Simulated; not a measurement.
## 1T-SiSSe monolayer in a perpendicular field

What dipole does a perpendicular field induce in the 1T-SiSSe monolayer, and does the gap follow? A positive field points along +c.

Calculated with an electronic-structure code; plane-wave DFT, LDA, built-in PAW, in the first sound run; inputs show where later runs differ.

### Step 1. The starting structure

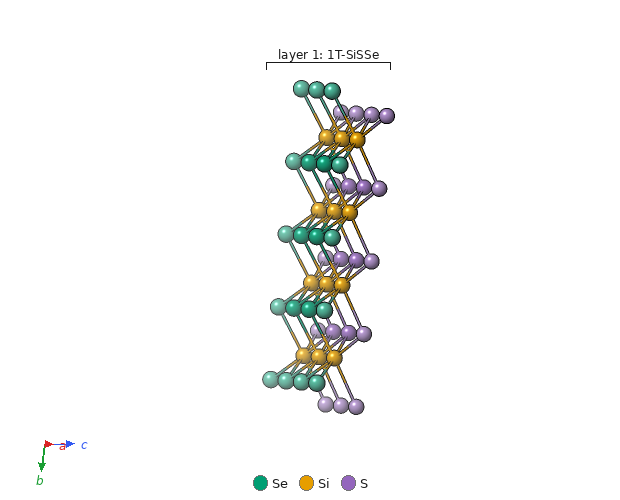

The cell as given, from the side, with the c axis across the page (selenium teal, silicon orange, sulfur purple). 2×3×1 cells are drawn. Some periodic images of atoms are drawn too.

The cell holds 3 atoms: 1 Se, 1 Si and 1 S. Cell: a = 3.405 Å, b = 3.405 Å, c = 34.824 Å, α = 90.0°, β = 90.0°, γ = 120.0°. Vacuum lies along c.

### Step 2. Relaxation

The starting cell is a guess, so the in-plane lattice and the atoms are relaxed first, with the slab cut off from its images along the normal.

input.yaml reads:

```yaml
crystal:
  lattice:
    - [3.405, 0.0, 0.0]
    - [-1.7025, 2.9488164999, 0.0]
    - [0.0, 0.0, 34.8236433981]
  atoms:
    - { symbol: Se, position: [0.6666666667, 0.3333333333, 0.4723802105] }
    - { symbol: Si, position: [0.0, 0.0, 0.5019353089] }
    - { symbol: S, position: [0.3333333333, 0.6666666667, 0.5276197895] }
  periodic: [true, true, false]
kpoints:
  mp_grid: { grid: [12, 12, 1] }
hamiltonian:
  xc: lda
scf:
  occupations: { method: fermi_dirac, width: 0.05 }
  convergence: { dr2_threshold: 1.0e-09 }
relax:
  f_tol: 0.004
  max_steps: 90
  cell: {}
output:
  write_potential: true
  write_density: true
  volumetric_format: npy
```

The run is started by

```bash
$ dft run input.yaml --threads 2 --pin off --max-ram 3072MiB --backend cpu --events-out ev --progress --plain --runs-dir out
```

Numbers of over 12 decimals in the logs are rounded to 6 here.

What it wrote:

```text
Warning: relax.cell: scf.convergence.dr2_threshold = 1e-9 eV is looser than the 2.11010125811e-10 eV advised for a relaxation that steers and ends on the stress (1e-10 eV for each atom of the cell: 3, times the square of relax.cell.stress_2d_tol = 0.05 N/m over 11.9 Å (the atoms' height at the walk's start and 5 Å past either face), 4.193e-2 GPa, over a crystal's default 0.05). What an SCF threshold leaves in a stress goes as its square root, and in the free energy as the threshold itself, and one threshold admits the most on a small cell: [figures from the program's tests cut] Set scf.convergence.dr2_threshold to 2.11010125811e-10 eV or tighter. [rest of the remark cut]
Engine: dft, x86_64-unknown-linux-gnu
Pseudopotentials: kind: paw
Pseudopotential: Se, paw, valence charge 16, recommended cutoff 420 eV (normal), Se.paw
Pseudopotential: Si, paw, valence charge 4, recommended cutoff 420 eV (normal), Si.paw
Pseudopotential: S, paw, valence charge 6, recommended cutoff 420 eV (normal), S.paw
Functional definition: SPW92
  exchange = slater_x
  correlation = pw_c
Crystal: 3 atoms, lattice volume = 349.654 Å³
Basis set: ecut = 420 eV, 6861 PW (Γ)
Bands: 17, of which v1, the nominal top of the filled ones, is band 13 counted from 1 (12 counted from 0)
Symmetry: 6 space group operations
Space group: P3m1 (ITA 156), of the structure as read, at distance tolerance 7.0e-5 Å
k-points: 19 of 144 (time reversal used)
Non-local potential: Se, projectors of the file, l = 0: 2, l = 1: 2, l = 2: 3, l = 3: 1
Non-local potential: Si, projectors of the file, l = 0: 2, l = 1: 2, l = 2: 2
Non-local potential: S, projectors of the file, l = 0: 2, l = 1: 2, l = 2: 2
PAW form: soft (Blöchl's): semilocal exchange-correlation on the pseudo side does not see the compensation charge
PAW frozen core: Se, regenerated for the run's functional, and the local potential with it (the file was generated under x = pbe(κ = 0.804, μ = 0.219515), c = pbe(β = 0.066725))
PAW frozen core: Si, regenerated for the run's functional, and the local potential with it (the file was generated under x = pbe(κ = 0.804, μ = 0.219515), c = pbe(β = 0.066725))
PAW frozen core: S, regenerated for the run's functional, and the local potential with it (the file was generated under x = pbe(κ = 0.804, μ = 0.219515), c = pbe(β = 0.066725))
PAW one-centre angular grid: Se, 590 points (default); XC on 64 Gauss nodes
PAW one-centre angular grid: Si, 110 points (default); XC on 64 Gauss nodes
PAW one-centre angular grid: S, 110 points (default); XC on 64 Gauss nodes
Initial density: superposition of atomic densities (neutral atoms: chi_scale 0, normalization atom), corrected by the library's trained network
Initial wavefunctions: pseudopotential atomic-orbital guess
Functional: x = slater, c = lda
SCF iter   1: F=—  HF=-6860.638627 eV  |F-HF|=—  |Δ(HF+E_count)|=         —  Δρ=2.65e-3  dr2=3.61e-2  ethr=1.77e-3  ⟨swp⟩=13.8  Hψ=3163  notcnv=0
preconditioner: auto → Resta (q_TF=auto, 1.769 Å⁻¹)  ε∞=1.5  [insulator: Δε(μ)=1.389 eV  Ē_g=11.469 eV  σ=0.050 eV  W_gap=1.00  n_scr=18 (ndim 8)  ℏωp=7.9 eV  f_vac=0.824  D(μ)=0.00/eV (n_scr^D=0)  ε∞_Penn≈1.5  vacuum switching on, ρ_ref=9.5e-3 e/Å³]
SCF iter   2: F=—  HF=-6860.635845 eV  |F-HF|=—  |Δ(HF+E_count)|=   2.78e-3  Δρ=1.45e-3  dr2=2.75e-2  ethr=1.39e-4  ⟨swp⟩=5.1  Hψ=943  notcnv=0
SCF iter   3: F=—  HF=-6860.633009 eV  |F-HF|=—  |Δ(HF+E_count)|=   2.84e-3  Δρ=8.49e-4  dr2=6.53e-3  ethr=1.06e-4  ⟨swp⟩=3.7  Hψ=545  notcnv=0
SCF iter   4: F=—  HF=-6860.632663 eV  |F-HF|=—  |Δ(HF+E_count)|=   3.46e-4  Δρ=4.22e-4  dr2=8.53e-4  ethr=2.51e-5  ⟨swp⟩=2.8  Hψ=514  notcnv=0
SCF iter   5: F=—  HF=-6860.632784 eV  |F-HF|=—  |Δ(HF+E_count)|=   1.22e-4  Δρ=9.93e-5  dr2=3.69e-5  ethr=3.28e-6  ⟨swp⟩=3.5  Hψ=658  notcnv=0
SCF iter   6: F=—  HF=-6860.632804 eV  |F-HF|=—  |Δ(HF+E_count)|=   1.94e-5  Δρ=2.27e-5  dr2=2.05e-6  ethr=1.42e-7  ⟨swp⟩=2.9  Hψ=665  notcnv=0
SCF iter   7: F=—  HF=-6860.632789 eV  |F-HF|=—  |Δ(HF+E_count)|=   1.48e-5  Δρ=7.20e-6  dr2=1.49e-7  ethr=7.88e-9  ⟨swp⟩=3.1  Hψ=709  notcnv=0
SCF iter   8: F=—  HF=-6860.632789 eV  |F-HF|=—  |Δ(HF+E_count)|=   7.71e-8  Δρ=1.70e-6  dr2=7.89e-9  ethr=5.71e-10  ⟨swp⟩=3.6  Hψ=760  notcnv=0
SCF iter   9: F=-6860.632789 eV  HF=-6860.632789 eV  |F-HF|=1.20e-10  |Δ(HF+E_count)|=   1.10e-8  Δρ=4.07e-7  dr2=5.43e-10  ethr=3.85e-12  ⟨swp⟩=14.0  Hψ=2738  notcnv=0
SCF 1 converged in 9 iterations: F = -6860.632789 eV  dr2 = 5.43e-10
  greatest PAW one-centre occupation: 1.000 electrons in one spin orbital (limit 2), on the Se atom at site 0 (counted from 0), in its partial waves of l = 2
relax step   1: F+E_penalty+E_count = -6860.63278899 eV  Δ(F+E_penalty+E_count) = +0.000e0 eV  max|allowed force component| = 5.725e0 eV/Å  Δτ_max = 0.0000 Å  P = +15.719 N/m  Ω = 349.654 Å³  fix = [c, alpha, beta]  reactions: c +0.000 N/m  (9 SCF iters, accepted)
Crystal: 3 atoms, lattice volume = 351.995 Å³
Basis set: ecut = 420 eV, 6873 PW (Γ)
Initial density: handed on by an earlier stage of this run
Initial wavefunctions: those handed on with the density
iter 1 solved again at ethr=1.02e-3 eV; its pass at ethr=3.10e-3 eV (dr2=2.65e-1 eV) is discarded
SCF iter   1: F=—  HF=-6862.244552 eV  |F-HF|=—  |Δ(HF+E_count)|=         —  Δρ=6.47e-3  dr2=2.61e-1  ethr=1.02e-3  ⟨swp⟩=1.8  Hψ=2911  notcnv=0
preconditioner: auto → Resta (q_TF=auto, 1.767 Å⁻¹)  ε∞=1.5  [insulator: Δε(μ)=1.184 eV  Ē_g=10.930 eV  σ=0.050 eV  W_gap=1.00  n_scr=18 (ndim 8)  ℏωp=7.9 eV  f_vac=0.812  D(μ)=0.00/eV (n_scr^D=0)  ε∞_Penn≈1.5  vacuum switching on, ρ_ref=8.7e-3 e/Å³]
SCF iter   2: F=—  HF=-6862.187837 eV  |F-HF|=—  |Δ(HF+E_count)|=   5.67e-2  Δρ=2.64e-3  dr2=6.50e-2  ethr=1.00e-3  ⟨swp⟩=4.3  Hψ=708  notcnv=0
SCF iter   3: F=—  HF=-6862.179301 eV  |F-HF|=—  |Δ(HF+E_count)|=   8.54e-3  Δρ=1.66e-3  dr2=2.37e-2  ethr=2.50e-4  ⟨swp⟩=4.1  Hψ=784  notcnv=0
SCF iter   4: F=—  HF=-6862.175932 eV  |F-HF|=—  |Δ(HF+E_count)|=   3.37e-3  Δρ=9.74e-4  dr2=1.54e-3  ethr=9.10e-5  ⟨swp⟩=3.1  Hψ=553  notcnv=0
SCF iter   5: F=—  HF=-6862.175830 eV  |F-HF|=—  |Δ(HF+E_count)|=   1.02e-4  Δρ=2.93e-4  dr2=2.03e-4  ethr=5.94e-6  ⟨swp⟩=2.9  Hψ=637  notcnv=0
SCF iter   6: F=—  HF=-6862.175823 eV  |F-HF|=—  |Δ(HF+E_count)|=   6.57e-6  Δρ=9.45e-5  dr2=3.65e-5  ethr=7.80e-7  ⟨swp⟩=3.1  Hψ=573  notcnv=0
SCF iter   7: F=—  HF=-6862.175812 eV  |F-HF|=—  |Δ(HF+E_count)|=   1.09e-5  Δρ=2.96e-5  dr2=3.63e-6  ethr=1.40e-7  ⟨swp⟩=3.1  Hψ=553  notcnv=0
SCF iter   8: F=—  HF=-6862.175812 eV  |F-HF|=—  |Δ(HF+E_count)|=   9.39e-8  Δρ=3.73e-6  dr2=6.41e-8  ethr=1.40e-8  ⟨swp⟩=2.7  Hψ=633  notcnv=0
[...]
SCF iter   5: F=—  HF=-6862.764953 eV  |F-HF|=—  |Δ(HF+E_count)|=   7.84e-5  Δρ=1.40e-4  dr2=7.58e-4  ethr=4.43e-7  ⟨swp⟩=3.3  Hψ=683  notcnv=0
SCF iter   6: F=—  HF=-6862.764863 eV  |F-HF|=—  |Δ(HF+E_count)|=   8.98e-5  Δρ=3.28e-5  dr2=1.59e-5  ethr=4.43e-7  ⟨swp⟩=3.3  Hψ=532  notcnv=0
SCF iter   7: F=—  HF=-6862.764859 eV  |F-HF|=—  |Δ(HF+E_count)|=   4.37e-6  Δρ=7.47e-6  dr2=1.85e-7  ethr=6.10e-8  ⟨swp⟩=3.3  Hψ=634  notcnv=0
SCF iter   8: F=—  HF=-6862.764843 eV  |F-HF|=—  |Δ(HF+E_count)|=   1.63e-5  Δρ=2.18e-6  dr2=1.30e-8  ethr=7.12e-10  ⟨swp⟩=3.1  Hψ=722  notcnv=0
SCF iter   9: F=-6862.764843 eV  HF=-6862.764843 eV  |F-HF|=7.04e-10  |Δ(HF+E_count)|=   4.60e-9  Δρ=4.97e-7  dr2=5.90e-10  ethr=3.85e-12  ⟨swp⟩=10.1  Hψ=2720  notcnv=0
SCF 3 converged in 9 iterations: F = -6862.764843 eV  dr2 = 5.90e-10
relax step   3: F+E_penalty+E_count = -6862.76484266 eV  Δ(F+E_penalty+E_count) = -5.890e-1 eV  max|allowed force component| = 3.690e-1 eV/Å  Δτ_max = 0.1928 Å  P = -0.933 N/m  Ω = 344.471 Å³  energy of the carried Pulay correction = +2.046e-4 eV  fix = [c, alpha, beta]  reactions: c -0.000 N/m  (9 SCF iters, accepted)
[...]
relax step   4: F+E_penalty+E_count = -6862.78195640 eV  Δ(F+E_penalty+E_count) = -1.711e-2 eV  max|allowed force component| = 1.756e-1 eV/Å  Δτ_max = 0.0443 Å  P = -0.154 N/m  Ω = 336.842 Å³  energy of the carried Pulay correction = +5.113e-4 eV  fix = [c, alpha, beta]  reactions: c -0.000 N/m  (9 SCF iters, accepted)
[...]
relax step   5: F+E_penalty+E_count = -6862.78359100 eV  Δ(F+E_penalty+E_count) = -1.635e-3 eV  max|allowed force component| = 3.140e-2 eV/Å  Δτ_max = 0.0106 Å  P = -0.167 N/m  Ω = 337.759 Å³  energy of the carried Pulay correction = +4.741e-4 eV  fix = [c, alpha, beta]  reactions: c -0.000 N/m  (7 SCF iters, accepted)
[...]
relax step   6: F+E_penalty+E_count = -6862.78368340 eV  Δ(F+E_penalty+E_count) = -9.240e-5 eV  max|allowed force component| = 1.988e-2 eV/Å  Δτ_max = 0.0012 Å  P = -0.096 N/m  Ω = 337.467 Å³  energy of the carried Pulay correction = +4.859e-4 eV  fix = [c, alpha, beta]  reactions: c -0.000 N/m  (7 SCF iters, accepted)
[...]
relax step   7: F+E_penalty+E_count = -6862.78373705 eV  Δ(F+E_penalty+E_count) = -5.365e-5 eV  max|allowed force component| = 7.116e-3 eV/Å  Δτ_max = 0.0005 Å  P = -0.022 N/m  Ω = 337.168 Å³  energy of the carried Pulay correction = +4.980e-4 eV  fix = [c, alpha, beta]  reactions: c -0.000 N/m  (6 SCF iters, accepted)
[...]
relax step   8: F+E_penalty+E_count = -6862.78374404 eV  Δ(F+E_penalty+E_count) = -6.983e-6 eV  max|allowed force component| = 8.092e-4 eV/Å  Δτ_max = 0.0002 Å  P = -0.001 N/m  Ω = 337.073 Å³  energy of the carried Pulay correction = +5.019e-4 eV  fix = [c, alpha, beta]  reactions: c -0.000 N/m  (6 SCF iters, accepted)
Initial wavefunctions: pseudopotential atomic-orbital guess (no wavefunctions were taken with the density)
iter 1 solved again at ethr=3.93e-7 eV; its pass at ethr=3.10e-3 eV (dr2=1.02e-4 eV) is discarded
SCF iter   1: F=—  HF=-6862.783421 eV  |F-HF|=—  |Δ(HF+E_count)|=         —  Δρ=1.29e-5  dr2=7.04e-8  ethr=3.93e-7  ⟨swp⟩=5.7  Hψ=4466  notcnv=0
eigensolver tolerance schedule: the retry pair's looser diagonalisation over-reported the residual by 1449.67 of it (diagonalisation noise at 0.23 of the residual, at the tolerance the schedule requests for it); recorded, not acted on — ethr = c·dr2/N_el stays at c = 1.0e-1
SCF iter   2: F=—  HF=-6862.783406 eV  |F-HF|=—  |Δ(HF+E_count)|=   1.47e-5  Δρ=6.78e-6  dr2=3.65e-8  ethr=2.71e-10  ⟨swp⟩=4.3  Hψ=908  notcnv=0
SCF iter   3: F=—  HF=-6862.783406 eV  |F-HF|=—  |Δ(HF+E_count)|=   2.80e-8  Δρ=2.69e-6  dr2=5.48e-8  ethr=1.40e-10  ⟨swp⟩=2.9  Hψ=541  notcnv=0
SCF iter   4: F=—  HF=-6862.783406 eV  |F-HF|=—  |Δ(HF+E_count)|=   3.82e-9  Δρ=1.46e-6  dr2=1.85e-8  ethr=1.40e-10  ⟨swp⟩=2.5  Hψ=424  notcnv=0
SCF iter   5: F=-6862.783406 eV  HF=-6862.783406 eV  |F-HF|=6.82e-11  |Δ(HF+E_count)|=  9.92e-10  Δρ=6.86e-7  dr2=3.25e-10  ethr=3.85e-12  ⟨swp⟩=14.6  Hψ=3007  notcnv=0
SCF 9 converged in 5 iterations: F = -6862.783406 eV  dr2 = 3.25e-10
relax step   9: F+E_penalty+E_count = -6862.78340641 eV  Δ(F+E_penalty+E_count) = +3.376e-4 eV  max|allowed force component| = 8.155e-4 eV/Å  Δτ_max = 0.0000 Å  P = -0.009 N/m  Ω = 337.073 Å³  fix = [c, alpha, beta]  reactions: c -0.000 N/m  stress off target by 9.37e-3 N/m on what of the cell is left free  SCF on the basis re-selected at this cell (its energy is not comparable with the rows above)  (5 SCF iters)
basis re-selected at this cell: Δ(F+E_penalty+E_count) = +3.376e-4 eV, ΔP = -0.008 N/m vs the last step (what re-selecting the basis moved, of the pressure what is left beyond the Pulay correction that the steps carried, after the strain that the cell walked since its last selection, with what the two solves' SCF thresholds leave and, on support functions, any second-order correction that the steps lacked; it is no m [...]
WARN: The output density's exchange-correlation potential varies sharply where the density is thin. Do not read a vacuum level from v_tot or v_xc, or from such a field of the output density. On a cell that repeats whose density bears no net charge and no dipole along the vacuum's axis use v_es (v_loc + v_h of the components); under efield.dipole_correction with no amplitude use v_es + v_field, which holds any externa [...]
SCF converged after 5 iterations
Free energy (F): -6862.783406 eV
Harris-Foulkes:  -6862.783406 eV  (|F-HF|=6.82e-11)
Internal energy: -6862.783198 eV  (E = F + TS)
E sigma→0 (E₀):  -6862.783302 eV
Entropy (-TS):   -0.000208 eV (-0.069 meV/atom)
Fermi energy:    -5.616958 eV
--- Per-component energies (eV) ---
  E_band       = -720.990381
  E_kinetic    = 272.644490
  E_local      = -48598.446120  (includes V_loc(G=0)·N_el)
  E_nonlocal   = -535.235461
  E_hartree    = 24085.245792
  E_xc         = -256.795598
  E_vxc        = -236.269071  (∫ρ·V_xc dr)
  E_paw        = -2881.340165  (= ΣΔE_a)
  E_vpaw       = 205.825067  (= ΣTr[D̂ρ^β])
  E_aug_tail   = -0.000590  (compensation charges beyond the density's cutoff)
  E_ewald      = 21048.689565
  E_core_change = 2.454891  (= ΣΔE_core)
  E_smearing   = -0.000208  (= −TS)
  E_closure    = 0.000000  (closes the sum)
  Σ components = -6862.783406   (vs F -6862.783406, Δ=0.00e0)
--- Forces (eV/Å), atoms counted from 1 ---
  atom   1  Se     0.00000000     0.00000000     0.00009318
  atom   2  Si     0.00000000     0.00000000    -0.00067387
  atom   3  S      0.00000000    -0.00000000     0.00093294
  max |Σ_I F_I| component: 3.52e-4 eV/Å
--- 2D stress c σ (N/m, compression-positive) ---
       -0.009371      -0.000000       0.000000
       -0.000000      -0.009371      -0.000000
        0.000000      -0.000000      -0.000000
  P = ½ c Tr σ = -0.0094 N/m
--- Band table (eV; the first three rows and the last of 19) ---
  k-point 0: bands = [... 9 lower, -7.1696, -7.1696, -5.9544, -5.9544, -3.1269, -1.9746, -1.3580, -1.3580]
  k-point 1: bands = [... 9 lower, -7.5721, -7.4446, -6.5638, -5.9124, -2.6876, -1.7110, -1.2342, -1.1683]
  k-point 2: bands = [... 9 lower, -7.9879, -7.7408, -7.4538, -5.9853, -2.9795, -1.3947, -0.6459, -0.3593]
  k-point 18: bands = [... 9 lower, -11.0403, -10.7436, -7.5325, -7.3173, -3.6566, -0.2888, -0.1459, 0.9709]
  the weakly bound empty levels are not read free of the cell's end (no_gap_told)
--- Relaxed structure (8 steps of the walk, 8 accepted, 1 SCFs on fresh bases) ---
  F+E_penalty+E_count = -6862.78340641 eV   max|allowed force component| = 8.155e-4 eV/Å   (the final SCF, on the basis selected at the relaxed cell)
  cell:  # Å, volume = 337.0734 Å³
    - [3.343180, -4.575576778880872e-18, 0]
    - [-1.671590, 2.895279, 0]
    - [0, 0, 34.8236433981]
  atoms:
    - { symbol: Se, position: [0.666667, 0.333333, 0.460636] }
    - { symbol: Si, position: [0, 0, 0.502086] }
    - { symbol: S, position: [0.333333, 0.666667, 0.539213] }
```

Run time: 43 s. Hardware: 2 threads of Intel Xeon Platinum 8488C (Sapphire Rapids), shared host; peak memory 0.57 GiB.

Relaxation path:

```
step  energy less that of the first step (eV)  largest force component (eV/Å)  volume (Å³)
   1                                   0.0000                          5.7255       349.65
   2                                  -1.5430                          2.8105       352.00
   3                                  -2.1321                          0.3690       344.47
   4                                  -2.1492                          0.1756       336.84
   5                                  -2.1508                          0.0314       337.76
   6                                  -2.1509                          0.0199       337.47
   7                                  -2.1509                          0.0071       337.17
   8                                  -2.1510                          0.0008       337.07
  9*                                  -2.1506                          0.0008       337.07
```

Relaxation steps marked * repeat the geometry before them on a plane-wave basis chosen anew for their cell, so energy and pressure can jump there.

Forces are held to the 6 operations that the run works with; a distortion that breaks them can't arise in this run.

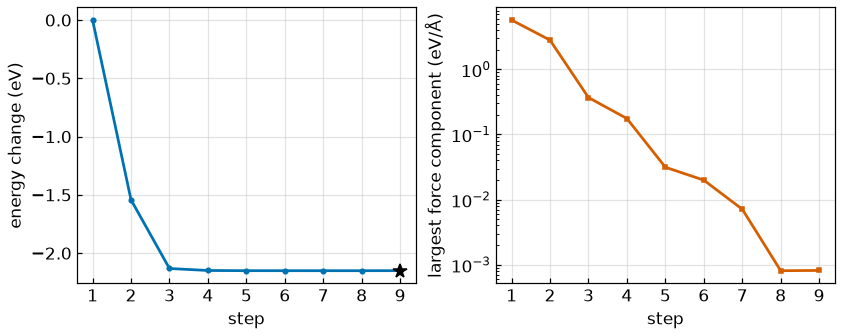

Energy and largest force along the relaxation. Stars mark steps on a basis chosen anew.

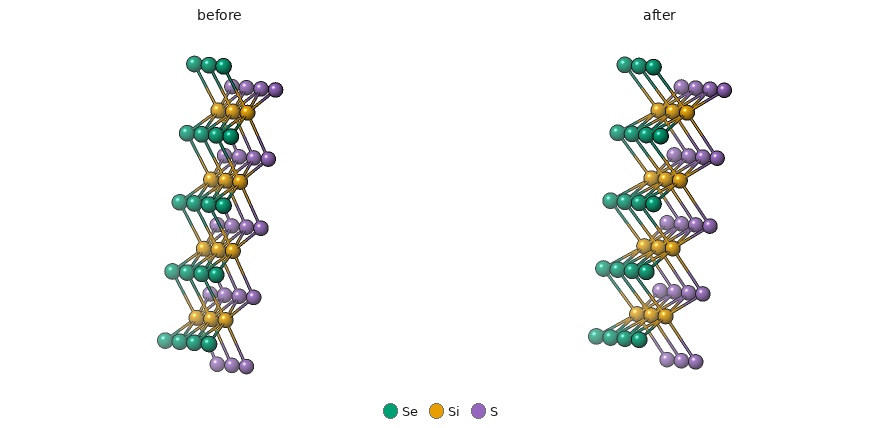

Before and after, at one scale.

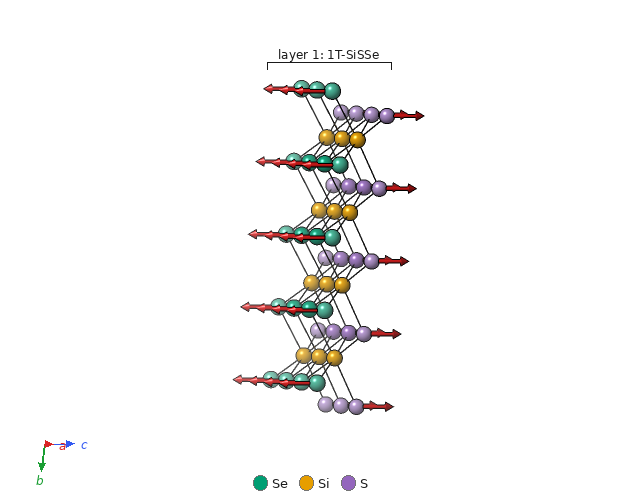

Displacements in the relaxation, exaggerated, measured against the changing cell; the longest in the cell stands for 0.41 Å. 2×3×1 cells are drawn. Some periodic images of atoms are drawn too.

```
cell as run  before  after  change
      a (Å)   3.405  3.343  -1.8 %
      b (Å)   3.405  3.343  -1.8 %
```

The atoms that moved most (Å, along periodic axes as changes of fractional coordinates times the final cell, across vacuum about the mean position):

```
atom     dx     dy      dz  length
 Se1  0.000  0.000  -0.409   0.409
  S3  0.000  0.000   0.404   0.404
 Si2  0.000  0.000   0.005   0.005
```

The relaxed structure:

```cif
data_structure
_symmetry_space_group_name_H-M 'P 1'
_symmetry_Int_Tables_number 1
_cell_length_a 3.3432
_cell_length_b 3.3432
_cell_length_c 34.8236
_cell_angle_alpha 90.000
_cell_angle_beta 90.000
_cell_angle_gamma 120.000
_cell_volume 337.07
loop_
_atom_site_label
_atom_site_type_symbol
_atom_site_fract_x
_atom_site_fract_y
_atom_site_fract_z
_atom_site_occupancy
Se1 Se 0.66667 0.33333 0.46064 1
Si2 Si 0.00000 0.00000 0.50209 1
S3 S 0.33333 0.66667 0.53921 1
```

Numbers from this step:

* energy at zero smearing: -6862.7833 eV

The lattice constant a goes from 3.405 to 3.343 Å.

[end of part 1 of 4]

[Logs are printed without paths, hosts, clocks, repeated set-up lines and the standing remarks that a program may print on its own settings, such as how far it seeks lower states.]

[Hosts, paths, dates, database ids (printed as entryN), source tags and the programs' standing remarks are cut or masked in the printed files.]

[Maps of the electrostatic potential energy from the program leave out the sawtooth potential of an applied field or a dipole correction, so their vacuum need not be flat; planar profiles and work functions include it.]
